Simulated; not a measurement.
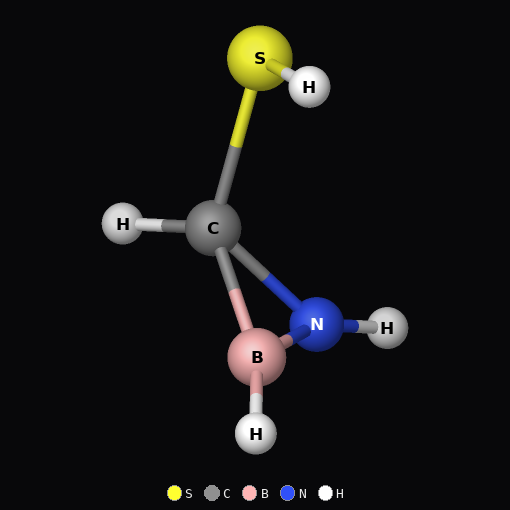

The picture shows a molecular structure as a ball-and-stick model. Every bond is drawn as one stick, whatever its order.

Computed geometry: PBE-D4/def2-SVP optimisation. No frequency run is at hand to confirm it as a minimum.

**Give the formula.**

CH₄BNS, 8 atoms: 1 carbon, 4 hydrogen, 1 boron, 1 nitrogen and 1 sulfur.

**How many sets of symmetry-equivalent atoms are there?**

8: 1 S, 1 C, 1 B, 1 N, 1 H, 1 H, 1 H, 1 H.

**Count the bonded pairs by element.**

1 C–S, 1 C–B, 1 S–H, 1 C–H, 1 N–H, 1 B–N, 1 B–H, 1 C–N. Sticks follow a distance rule.

**What is the point group of this geometry?**

C1.

Cost: the calculation behind this (8 atoms in its input) took 19 s of wall time on 2 threads of Arm Neoverse V2. The host was shared, and the program was a development build.
